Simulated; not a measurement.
# Be on the B site in BAs: how the atoms around it move

Be on the B site in BAs, a crystal with space group F4̄3m: charge state −1, in a supercell of 64 atoms. The atoms were relaxed with PBE.

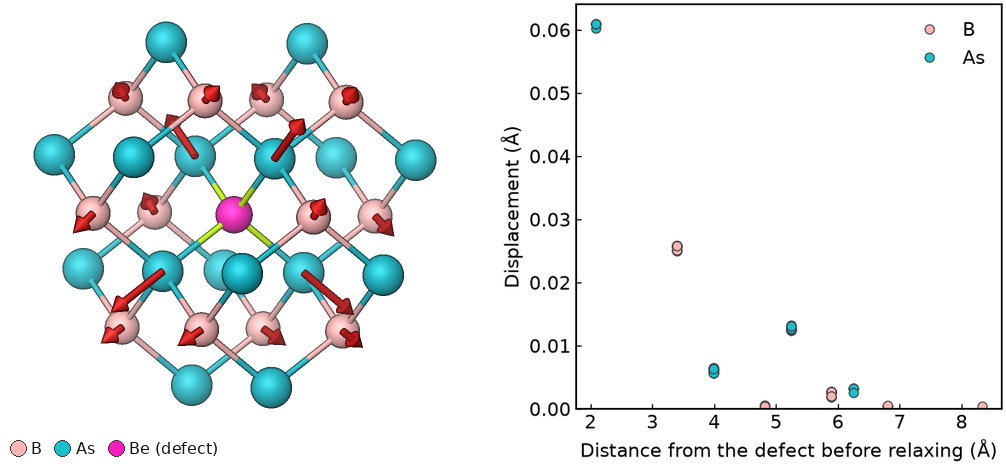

Left: the surroundings of the defect before relaxing, with arrows 25 times as long as the displacements. Right: how far each other atom moves.

The nearest neighbours of the Be atom are four As. Their distance from it grows from 2.08 to 2.14 Å on average. The largest displacement of another atom is 0.06 Å; beyond 4.8 Å, half the shortest distance between a defect and its periodic image, no atom moves by more than 0.02 Å.

Run time: 33 s on 4 threads of Arm Neoverse V1, shared host (relaxation of atoms, PBE, BeB31As32, 64 atoms, charge -1, k-mesh 1×1×1, cutoff 420 eV).
